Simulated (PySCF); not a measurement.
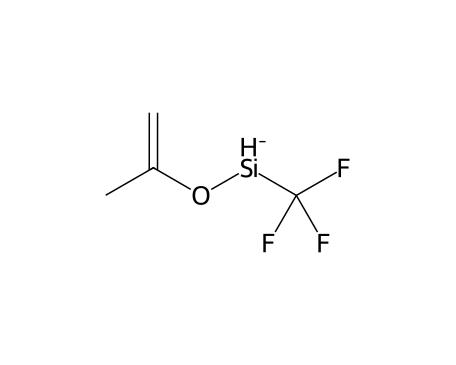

Charge −1, singlet. The geometry was computed by an optimisation with GFN2-xTB. No frequency run is at hand to confirm it as a minimum. Properties computed with PBE0/def2-SVPD, gas phase (PySCF 2.14.0).

Predict the main results.

The species is C4H6F3OSi(-) (`C=C(C)O[SiH-]C(F)(F)F`).
- HOMO energy (Kohn–Sham orbital): −0.75 eV
- mean static polarisability: 104.1 bohr³

The geometry is semi-empirical. Around Si such bond lengths and angles can be off by a tenth of an ångström or more and by several degrees, and values that hang on the shape move with them.

Cost: the TDDFT PBE0/def2-SVPD run behind this (15 atoms in its input) needed 60 s of wall time on one thread of Arm Neoverse V2, with a peak memory of 0.95 GiB. The host was shared with other jobs.
